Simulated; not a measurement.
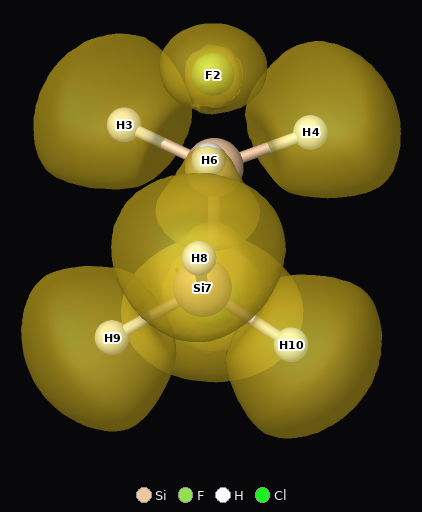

*ClH₂Si···F···H···H₃Si. Isosurface of the electron localisation function at 0.8 (yellow), seen at an oblique angle. Only the valence region is drawn (cores and ρ < 0.01 e/Å³ removed).*

A transition-state structure; geometry: PBE0-D4/def2-TZVP.

The calculation used an electronic-structure code, RKS PBE0-D4/def2-TZVPP.

Input

```
crystal:
  periodic: [false, false, false]
  atoms:
    - {symbol: Si, position_ang: [-0.594248, -0.984250, -0.441050]}
    - {symbol: F, position_ang: [0.254665, -1.672289, 1.145956]}
    - {symbol: H, position_ang: [0.177668, -1.942803, -1.244910]}
    - {symbol: H, position_ang: [-1.904175, -1.305765, 0.143383]}
    - {symbol: Cl, position_ang: [-1.220487, 0.331442, -1.983868]}
    - {symbol: H, position_ang: [0.433418, -0.496696, 0.876720]}
    - {symbol: Si, position_ang: [0.590113, 1.202359, 0.335186]}
    - {symbol: H, position_ang: [1.439523, 1.316006, 1.557800]}
    - {symbol: H, position_ang: [1.413004, 1.470855, -0.861799]}
    - {symbol: H, position_ang: [-0.589382, 2.081042, 0.472481]}
basis:
  gaussian: {orbitals: def2-TZVPP}
hamiltonian: {xc: pbe0, dispersion: d4}
output: {orbitals: {seedname: orbitals}}
```

Command:

```sh
dft run in.yaml --threads 4 --pin off --events-out ev --progress --plain --max-ram 9574MiB
```

What do the ELF domains correspond to?

The surface consists of five regions around hydrogen nuclei, one region on Cl in which the atom's valence shell and bonds are merged, one region wrapped around F (its valence shell) and one joined region spread over several atoms (H, Si), in which their bonds and any lone pairs are merged. Profiles from the grid: F2···H6 (1.22 Å): the ELF climbs to about 0.95 towards the hydrogen, whose own shell it is. Si–Cl (2.12 Å): the ELF peaks at about 0.85 between the atoms, as expected for a polar covalent bond.

The PBE0-D4/def2-TZVPP run behind this (10 atoms in its input) took 2.9 s on 4 threads of Arm Neoverse V2. The host was shared with other jobs. The program was a development build.
